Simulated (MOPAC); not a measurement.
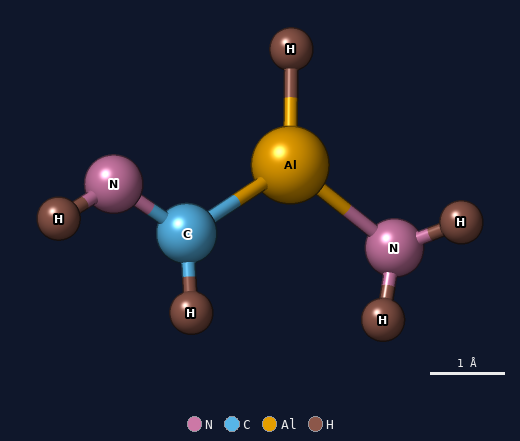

The structure as given in the input (ball-and-stick view, seen at a tilt). Sticks mark near contacts. Bond lengths as drawn: Al–C 1.97 Å, Al–H 1.59 Å, Al–N 1.91 Å, C–H 1.09 Å, C–N 1.28 Å and H–N 1.03 to 1.04 Å.

## CH₅AlN₂: geometry relaxation (part 1 of 2)

System: CH₅AlN₂.
Method: AM1, closed shell, COSMO solvent acetone (MOPAC 23.2.5).

## The input (run.mop)
```
AM1 DAMP=0.5 PL ITRY=60 EF CYCLES=200 EPS=20.5 GNORM=0.05 SINGLET PULAY AUX(PRECISION=6) T=10M THREADS=1


N   1.10095 1  0.02401 1 -0.07188 1
C   2.38195 1  0.05237 1 -0.08197 1
Al  3.31265 1  1.78407 1 -0.11796 1
N   5.22110 1  1.67594 1 -0.13047 1
H   0.59415 1 -0.87257 1 -0.05340 1
H   2.95084 1 -0.87171 1 -0.07221 1
H   2.59267 1  3.20685 1 -0.14534 1
H   5.50404 1  0.67404 1 -0.05466 1
H   5.58712 1  2.18025 1  0.70783 1
```

Launch command:
```bash
obabel -:"N=[CH][AlH][NH2]" --gen3d -omop -xk "AM1 DAMP=0.5 PL ITRY=60 EF CYCLES=200 EPS=20.5 GNORM=0.05 SINGLET PULAY AUX(PRECISION=6) T=10M THREADS=1" -O run.mop
mopac run.mop
```

## Output
```
MOPAC v23.2.5
AM1 CALCULATION RESULTS

 *  AM1        - The AM1 Hamiltonian to be used
 *  SINGLET    - SPIN STATE DEFINED AS A SINGLET
 *  EPS=20.5   - USE COSMO IMPLICIT SOLVATION MODEL
 *  PULAY      - PULAY'S METHOD TO BE USED IN SCF
 *  EF         - USE EF ROUTINE FOR MINIMUM SEARCH
 *  THREADS=1  - MULTI-THREADING NOT USED
 *  CYCLES=    - DO A MAXIMUM OF 200 STEPS
 *  GNORM      - EXIT WHEN GRADIENT NORM DROPS BELOW 0.050
 *  ITRY=      - DO A MAXIMUM OF    60 ITERATIONS FOR SCF
 *  DAMP=      - DAMP SCF OSCILLATIONS USING DAMP=  0.50
 *  AUX        - OUTPUT AUXILIARY INFORMATION
 *  PL         - MONITOR CONVERGENCE IN DENSITY MATRIX
AM1 DAMP=0.5 PL ITRY=60 EF CYCLES=200 EPS=20.5 GNORM=0.05 SINGLET PULAY AUX(PRECISION=6) T=10M THREADS=1

   ATOM   CHEMICAL          X               Y               Z
  NUMBER   SYMBOL      (ANGSTROMS)     (ANGSTROMS)     (ANGSTROMS)

     1       N          1.10095000  *   0.02401000  *  -0.07188000  *
     2       C          2.38195000  *   0.05237000  *  -0.08197000  *
     3      Al          3.31265000  *   1.78407000  *  -0.11796000  *
     4       N          5.22110000  *   1.67594000  *  -0.13047000  *
     5       H          0.59415000  *  -0.87257000  *  -0.05340000  *
     6       H          2.95084000  *  -0.87171000  *  -0.07221000  *
     7       H          2.59267000  *   3.20685000  *  -0.14534000  *
     8       H          5.50404000  *   0.67404000  *  -0.05466000  *
     9       H          5.58712000  *   2.18025000  *   0.70783000  *

          CARTESIAN COORDINATES

    NO.       ATOM           X           Y           Z

     1         N          1.1010      0.0240     -0.0719
     2         C          2.3820      0.0524     -0.0820
     3        Al          3.3127      1.7841     -0.1180
     4         N          5.2211      1.6759     -0.1305
     5         H          0.5941     -0.8726     -0.0534
     6         H          2.9508     -0.8717     -0.0722
     7         H          2.5927      3.2069     -0.1453
     8         H          5.5040      0.6740     -0.0547
     9         H          5.5871      2.1803      0.7078

           Empirical Formula: C H5 N2 Al  =     9 atoms

      MOLECULAR POINT GROUP   :   C1

 SINGLET STATE CALCULATION

      RHF CALCULATION, NO. OF DOUBLY OCCUPIED LEVELS = 11

          Geometry optimization using EF
 ITERATION   1 PLS= 0.100E+01 0.000E+00 ENERGY     3623.944254 DELTAE 3523.9442543
 ITERATION   2 PLS= 0.114E+01 0.000E+00 ENERGY       65.253088 DELTAE-3558.6911662
 ITERATION   3 PLS= 0.129E+00 0.000E+00 ENERGY       38.153644 DELTAE  -27.0994444
 ITERATION   4 PLS= 0.611E-01 0.000E+00 ENERGY       21.437654 DELTAE  -16.7159902
 ITERATION   5 PLS= 0.127E-01 0.000E+00 ENERGY       28.723718 DELTAE    7.2860642
 ITERATION   6 PLS= 0.220E-03 0.000E+00 ENERGY       28.477747 DELTAE   -0.2459710
 ITERATION   7 PLS= 0.595E-04 0.000E+00 ENERGY       28.380206 DELTAE   -0.0975403
 ITERATION   8 PLS= 0.237E-05 0.000E+00 ENERGY       28.376645 DELTAE   -0.0035614
 ITERATION   9 PLS= 0.140E-06 0.000E+00 ENERGY       28.376440 DELTAE   -0.0002047
 ITERATION   1 PLS= 0.745E-08 0.000E+00 ENERGY       21.626836 DELTAE  -78.3731640
 ITERATION   2 PLS= 0.308E-01 0.000E+00 ENERGY       21.014601 DELTAE   -0.6122350
 ITERATION   3 PLS= 0.892E-04 0.000E+00 ENERGY       20.926266 DELTAE   -0.0883353
 ITERATION   4 PLS= 0.185E-04 0.000E+00 ENERGY       20.900414 DELTAE   -0.0258520
 ITERATION   5 PLS= 0.995E-06 0.000E+00 ENERGY       20.898669 DELTAE   -0.0017448
 ITERATION   6 PLS= 0.691E-07 0.000E+00 ENERGY       20.898536 DELTAE   -0.0001333

          DIAGONAL MATRIX USED AS START HESSIAN
```

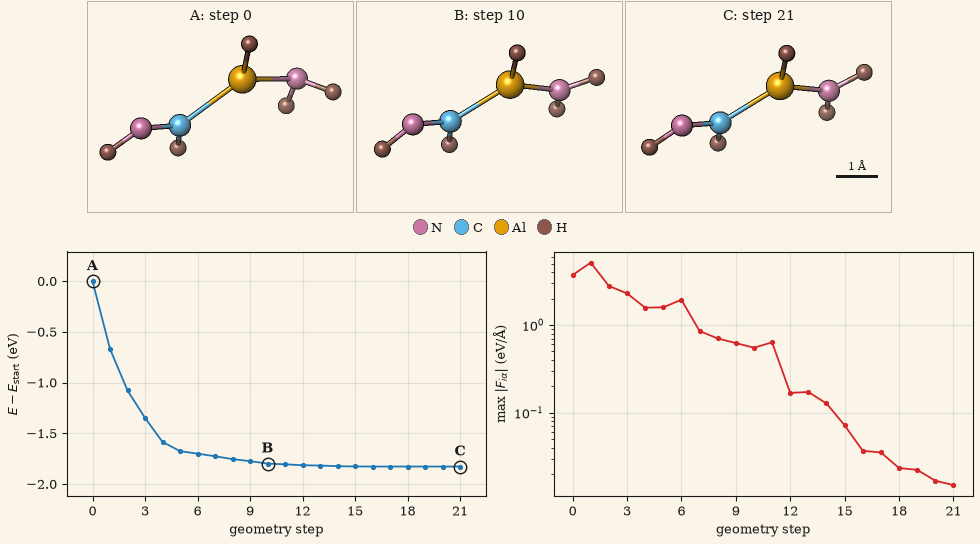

Frames of the relaxation (ball-and-stick view, seen at a tilt) above the curves, on which the letters mark them (steps are counted from 0).

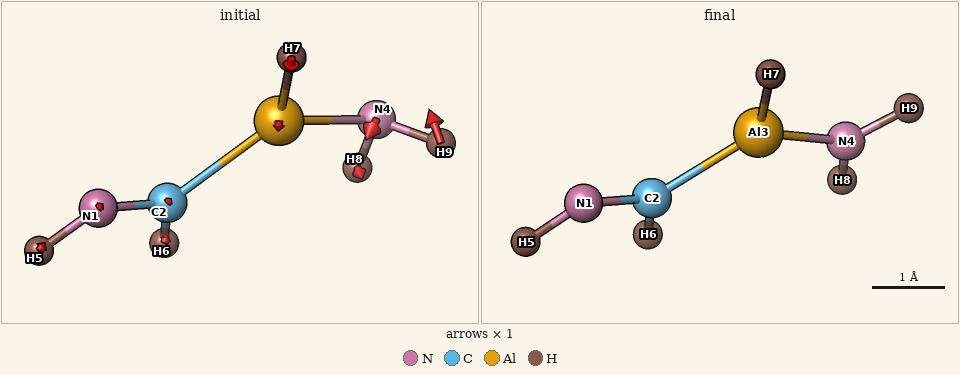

Before (left) and after (right) the relaxation, at one scale (ball-and-stick view, seen at a tilt). The red arrows give the displacements, at true length. After 21 geometry steps the energy has fallen by 1.827 eV. The largest force component goes from 3.7 to 0.015 eV/Å. The largest move after the best rigid fit is that of H9, 0.53 Å. By element the largest moves are H 0.53 Å, N 0.40 Å, Al 0.16 Å, C 0.09 Å. Distances before and after: Al3–N4 1.912 → 1.652 Å, C2–Al3 1.966 → 1.774 Å, Al3–H7 1.595 → 1.431 Å, N4–H8 1.044 → 0.991 Å. Among the angles that change: Al3–N4–H9 108.5° → 124.5°, Al3–N4–H8 108.9° → 124.7°, C2–N1–H5 120.7° → 116.8°. (Atoms are counted from 1 in the order of the input.)

```
 CYCLE:     1 TIME:   0.000 TIME LEFT: 10.00M  GRAD.:   151.933 HEAT:  20.89853
 ITERATION   1 PLS= 0.393E-08 0.000E+00 ENERGY       16.664990 DELTAE  -83.3350103
 ITERATION   2 PLS= 0.569E-01 0.000E+00 ENERGY        8.226618 DELTAE   -8.4383722
 ITERATION   3 PLS= 0.198E-02 0.000E+00 ENERGY        6.274818 DELTAE   -1.9517997
 ITERATION   4 PLS= 0.494E-03 0.000E+00 ENERGY        5.524086 DELTAE   -0.7507319
 ITERATION   5 PLS= 0.162E-04 0.000E+00 ENERGY        5.497056 DELTAE   -0.0270301
 CYCLE:     2 TIME:   0.008 TIME LEFT: 10.00M  GRAD.:   164.351 HEAT:  5.495614
 ITERATION   1 PLS= 0.774E-06 0.000E+00 ENERGY       27.324707 DELTAE  -72.6752930
 ITERATION   2 PLS= 0.686E-01 0.000E+00 ENERGY       11.005196 DELTAE  -16.3195110
 ITERATION   3 PLS= 0.330E-02 0.000E+00 ENERGY        8.068767 DELTAE   -2.9364285
[... 156 lines of further cycles ...]
 ITERATION   3 PLS= 0.349E-07 0.000E+00 ENERGY      -21.201262 DELTAE   -0.0000260
 ITERATION   4 PLS= 0.639E-08 0.000E+00 ENERGY      -21.201269 DELTAE   -0.0000066
 ITERATION   1 PLS= 0.106E-09 0.000E+00 ENERGY      -21.200814 DELTAE -121.2008138
 ITERATION   2 PLS= 0.860E-04 0.000E+00 ENERGY      -21.200847 DELTAE   -0.0000332
 ITERATION   3 PLS= 0.774E-08 0.000E+00 ENERGY      -21.200853 DELTAE   -0.0000056
 ITERATION   4 PLS= 0.139E-08 0.000E+00 ENERGY      -21.200854 DELTAE   -0.0000014
 ITERATION   1 PLS= 0.230E-10 0.000E+00 ENERGY      -21.200633 DELTAE -121.2006330
 ITERATION   2 PLS= 0.439E-04 0.000E+00 ENERGY      -21.200641 DELTAE   -0.0000078
 ITERATION   3 PLS= 0.180E-08 0.000E+00 ENERGY      -21.200642 DELTAE   -0.0000013
 ITERATION   4 PLS= 0.317E-09 0.000E+00 ENERGY      -21.200642 DELTAE   -0.0000003

     TRUST RADIUS NOW LESS THAN  0.00010 OPTIMIZATION TERMINATING
      THE GEOMETRY MAY NOT BE COMPLETELY OPTIMIZED
      (TO CONTINUE, ADD 'LET DDMIN=0.0' TO THE KEYWORD LINE)
 ITERATION   1 PLS= 0.624E-11 0.000E+00 ENERGY      -21.236896 DELTAE -121.2368964
 ITERATION   2 PLS= 0.220E-03 0.000E+00 ENERGY      -21.236927 DELTAE   -0.0000308
 ITERATION   3 PLS= 0.519E-08 0.000E+00 ENERGY      -21.236932 DELTAE   -0.0000046
 ITERATION   4 PLS= 0.104E-08 0.000E+00 ENERGY      -21.236933 DELTAE   -0.0000013

 -------------------------------------------------------------------------------
 AM1 DAMP=0.5 PL ITRY=60 EF CYCLES=200 EPS=20.5 GNORM=0.05 SINGLET PULAY AUX(PRECISION=6) T=10M THREADS=1

     GEOMETRY OPTIMISED USING EIGENVECTOR FOLLOWING (EF).
     SCF FIELD WAS ACHIEVED

                              AM1 CALCULATION

          FINAL HEAT OF FORMATION =        -21.23693 KCAL/MOL =     -88.85533 KJ/MOL
          VAN DER WAALS AREA      =        112.98 SQUARE ANGSTROMS

          DIELECTRIC ENERGY       =         -0.29141 EV
          COSMO AREA              =        112.98 SQUARE ANGSTROMS
          COSMO VOLUME            =         99.37 CUBIC ANGSTROMS

          GRADIENT NORM           =          0.64478          =       0.21493 PER ATOM
          IONIZATION POTENTIAL    =          9.815932 EV
          HOMO LUMO ENERGIES (EV) =         -9.816 -0.052
          NO. OF FILLED LEVELS    =         11
          MOLECULAR WEIGHT        =         72.0454         POINT GROUP:  C1

          MOLECULAR DIMENSIONS (Angstroms)

            Atom       Atom       Distance
            H     9    H     5     5.78271
            H     8    H     7     3.39983
            N     1    H     6     0.21909

          SCF CALCULATIONS        =         40

          WALL-CLOCK TIME         =      0.141 SECONDS
          COMPUTATION TIME        =      0.137 SECONDS

   ATOM   CHEMICAL          X               Y               Z
  NUMBER   SYMBOL      (ANGSTROMS)     (ANGSTROMS)     (ANGSTROMS)

     1       N          1.17149252  *   0.11622547  *  -0.07123844  *
     2       C          2.44570469  *   0.14930185  *  -0.11976633  *
     3      Al          3.33030071  *   1.68670953  *  -0.07076157  *
     4       N          4.97664218  *   1.58241986  *   0.02094561  *
     5       H          0.74202097  *  -0.78938405  *  -0.09941162  *
     6       H          3.06167433  *  -0.77947291  *  -0.19221403  *
     7       H          2.68571340  *   2.96376682  *  -0.11170911  *
     8       H          5.48826110  *   0.73384064  *   0.05036134  *
     9       H          5.58807081  *   2.36209759  *   0.05461838  *

                             CARTESIAN COORDINATES

   1    N        1.171492525     0.116225469    -0.071238442
   2    C        2.445704690     0.149301852    -0.119766329
   3   Al        3.330300707     1.686709533    -0.070761571
   4    N        4.976642178     1.582419864     0.020945613
   5    H        0.742020965    -0.789384047    -0.099411618
   6    H        3.061674327    -0.779472908    -0.192214034
   7    H        2.685713403     2.963766818    -0.111709110
   8    H        5.488261099     0.733840641     0.050361341
   9    H        5.588070807     2.362097587     0.054618385

           Empirical Formula: C H5 N2 Al  =     9 atoms

      MOLECULAR POINT GROUP   :   C1

                  EIGENVALUES
 -35.76792 -32.48142 -22.78674 -17.21622 -16.46198 -15.77325 -13.38563 -12.39066
 -11.90174 -10.52702  -9.81593  -0.05203   1.64748   1.83723   2.68104   2.82223
   4.39315   5.00664   5.49374   6.39306   6.89145

              NET ATOMIC CHARGES AND DIPOLE CONTRIBUTIONS

  ATOM NO.   TYPE          CHARGE      No. of ELECS.   s-Pop       p-Pop
    1          N          -0.271580        5.2716     1.70784     3.56374
    2          C          -0.196326        4.1963     1.29629     2.90003
    3         Al           0.427919        2.5721     0.92118     1.65090
    4          N          -0.457828        5.4578     1.47906     3.97877
    5          H           0.133197        0.8668     0.86680
    6          H           0.069773        0.9302     0.93023
    7          H          -0.093157        1.0932     1.09316
    8          H           0.192570        0.8074     0.80743
    9          H           0.195432        0.8046     0.80457
 DIPOLE           X         Y         Z       TOTAL
 POINT-CHG.     2.688     0.498     0.034     2.734
 HYBRID         1.377    -1.919    -0.017     2.362
 SUM            4.065    -1.421     0.017     4.306

          ATOMIC ORBITAL ELECTRON POPULATIONS

     Atom    s        px        py        pz
    1  N   1.70784   1.12981   1.32962   1.10430
    2  C   1.29629   0.94463   1.08747   0.86794
    3 Al   0.92118   0.57165   0.70752   0.37174
    4  N   1.47906   1.19737   1.12399   1.65741
    5  H   0.86680
    6  H   0.93023
    7  H   1.09316
    8  H   0.80743
    9  H   0.80457

 *                    *
 * JOB ENDED NORMALLY *
 *                    *

 TOTAL JOB TIME:             0.15 SECONDS

 == MOPAC DONE ==
```

## Trajectory as extended XYZ (Å, eV, eV/Å), 22 frames, from step=0 to step=21
```
9
Properties=species:S:1:pos:R:3:forces:R:3 step=0 energy=0.90625
N     1.1010    0.0240   -0.0719    0.2161  -0.0167  -0.0256
C     2.3819    0.0524   -0.0820   -0.7481   1.9484  -0.1816
Al    3.3127    1.7841   -0.1180    2.4346  -0.6164   0.0748
N     5.2211    1.6759   -0.1305   -3.7197  -0.8727   1.8934
H     0.5941   -0.8726   -0.0534    0.9504   0.7994   0.0122
H     2.9508   -0.8717   -0.0722    0.8368  -0.4251   0.0134
H     2.5927    3.2069   -0.1453    0.9499  -1.8958   0.0192
H     5.5040    0.6740   -0.0547   -0.4086   1.9068  -0.1360
H     5.5871    2.1803    0.7078   -0.5112  -0.8279  -1.6696
9
Properties=species:S:1:pos:R:3:forces:R:3 step=1 energy=0.23831
N     1.1111    0.0085   -0.0561   -0.4392   1.6383  -0.2044
C     2.3729    0.1119   -0.1018    1.5622  -0.4955  -0.0313
Al    3.3566    1.7666   -0.1300    1.0764  -0.6299   0.2376
N     5.1478    1.6638   -0.0750   -5.1577  -1.4161  -1.2854
H     0.6151   -0.8512   -0.0477    0.4949  -0.4236   0.1112
H     2.9696   -0.8860   -0.0801   -0.1093   1.4144  -0.1198
H     2.6086    3.1434   -0.1392    0.9168  -1.5379   0.0039
H     5.4970    0.7419   -0.0816    0.2554  -0.3473  -0.2039
H     5.5778    2.1568    0.5959    1.4006   1.7976   1.4921
9
Properties=species:S:1:pos:R:3:forces:R:3 step=2 energy=-0.17122
N     1.1189    0.0258   -0.0584    0.4624   1.3844  -0.2128
C     2.3931    0.1295   -0.1031    0.4291  -0.6161  -0.0611
Al    3.3984    1.7529   -0.1257   -2.7935  -0.5325   0.0017
N     5.0458    1.6445   -0.0787    0.9064   0.2049   1.9348
H     0.6358   -0.8512   -0.0431    0.6561  -0.1042   0.0936
H     2.9818   -0.8664   -0.0812   -0.0704   1.2688  -0.1009
H     2.6286    3.0878   -0.1405    0.8097  -1.2001   0.0550
H     5.4975    0.7694   -0.0887    0.1187  -0.5901  -0.4634
H     5.5893    2.1827    0.6053   -0.5184   0.1848  -1.2469
9
Properties=species:S:1:pos:R:3:forces:R:3 step=3 energy=-0.44149
N     1.1402    0.0898   -0.0524    0.3915  -1.3041  -0.1775
C     2.4281    0.1062   -0.1144   -1.5796   2.2867  -0.1268
Al    3.3775    1.7247   -0.1412   -2.2981  -0.8127   0.1667
N     5.0011    1.6411   -0.0151    1.4550  -1.8561   0.3659
H     0.6633   -0.8620   -0.0242    1.1982   1.8332   0.0366
H     2.9886   -0.7997   -0.1011    1.0868  -1.2482  -0.0550
H     2.6580    3.0093   -0.1306    0.2958  -0.4869   0.0392
H     5.5038    0.7572   -0.1536   -0.6446   0.9094   0.0830
H     5.5939    2.2181    0.5212    0.0950   0.6786  -0.3322
```

Hardware used: one thread of Arm Neoverse V1. The host was shared with other jobs.
